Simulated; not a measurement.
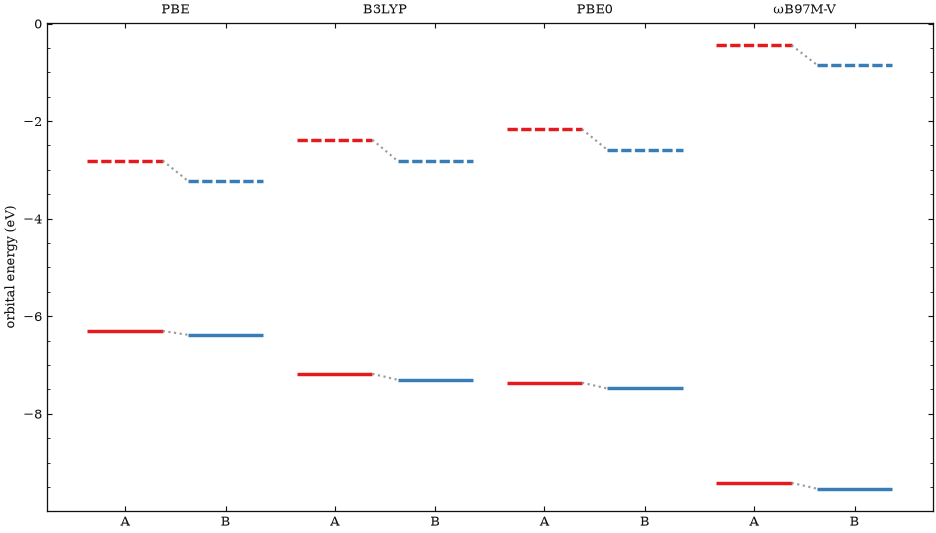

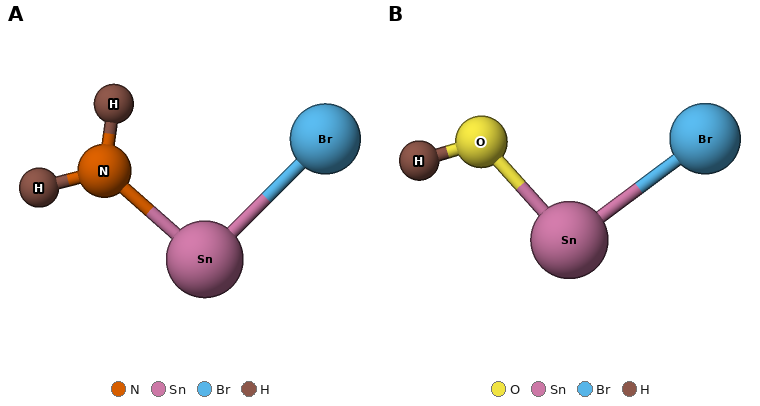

One change: A, SnNH₂Br (SMILES [NH2][Sn][Br]), becomes B, SnHOBr (SMILES [OH][Sn][Br]). NH₂ on Sn is replaced by OH. HOMO (solid) and LUMO (dashed) computed in def2-TZVPP at PBE0-D4/def2-TZVP geometries, both minima by their frequencies, gas phase.

> What does the change do to HOMO and LUMO?

PBE: the HOMO falls by 0.08 eV, the LUMO falls by 0.42 eV, and the separation goes from 3.49 to 3.15 eV. B3LYP: the HOMO falls by 0.12 eV, the LUMO falls by 0.43 eV, and the separation goes from 4.80 to 4.49 eV. PBE0: the HOMO falls by 0.12 eV, the LUMO falls by 0.42 eV, and the separation goes from 5.20 to 4.90 eV. ωB97M-V: the HOMO falls by 0.12 eV, the LUMO falls by 0.40 eV, and the separation goes from 8.97 to 8.69 eV.

> Do the functionals agree on the effect?

They agree on the direction for both levels; the HOMO shift lies between −0.12 and −0.08 eV and the LUMO shift between −0.43 and −0.40 eV, while the separations themselves differ by up to 5.5 eV between functionals.

Note: core potentials past krypton; spin-orbit coupling is left out, and with Sn it can shift these values.
